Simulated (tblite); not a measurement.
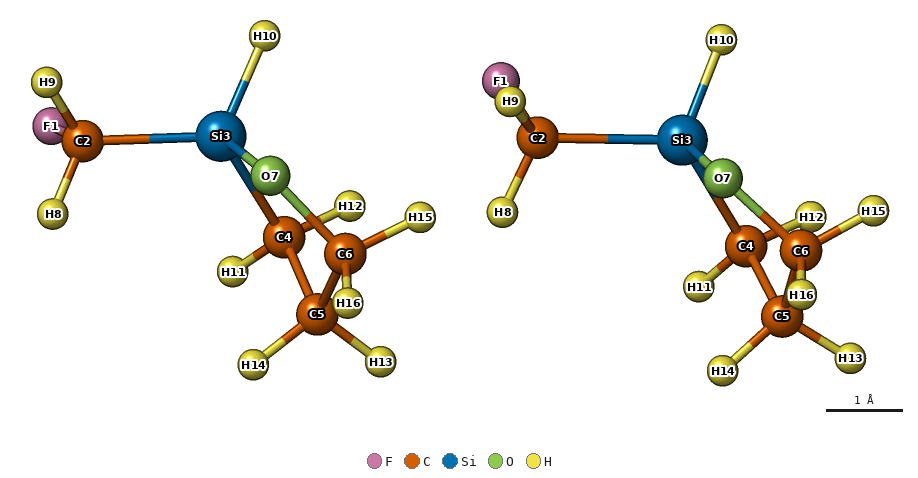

Two geometries of C$_{4}$H$_{9}$FOSi, drawn at one scale. One is the start of a relaxation, the other its converged end. The picture is a ball-and-stick view, seen from a free direction.

Computed with GFN2-xTB geometry optimisation, gas phase in tblite. 

Q: Which of the two is the end point?

A: The right one is the relaxed one. The energy falls by 5.49 kcal/mol in 88 geometry steps. The atom that moves furthest after the best rigid fit is F1 (0.66 Å). By element the largest moves are F 0.66 Å, H 0.42 Å, O 0.16 Å, C 0.13 Å, Si 0.13 Å. Among the contacts that change: C2–Si3 1.828 → 1.910 Å, Si3–O7 1.703 → 1.636 Å, C6–O7 1.449 → 1.409 Å, Si3–H10 1.485 → 1.463 Å. Among the angles between lasting bonds that change: C2–Si3–O7 113.9° → 107.7°, C2–Si3–C4 113.2° → 118.1°, C2–Si3–H10 114.2° → 110.2°. Among other motions, torsion angles change about C2–Si3 by about 25°.

A run of the GFN2-xTB geometry optimisation behind this (16 atoms in its input) took 0.83 s of wall time on one thread of AMD EPYC 7R43, with a peak memory of 0.18 GiB. The host was shared with other jobs, which can slow a run.
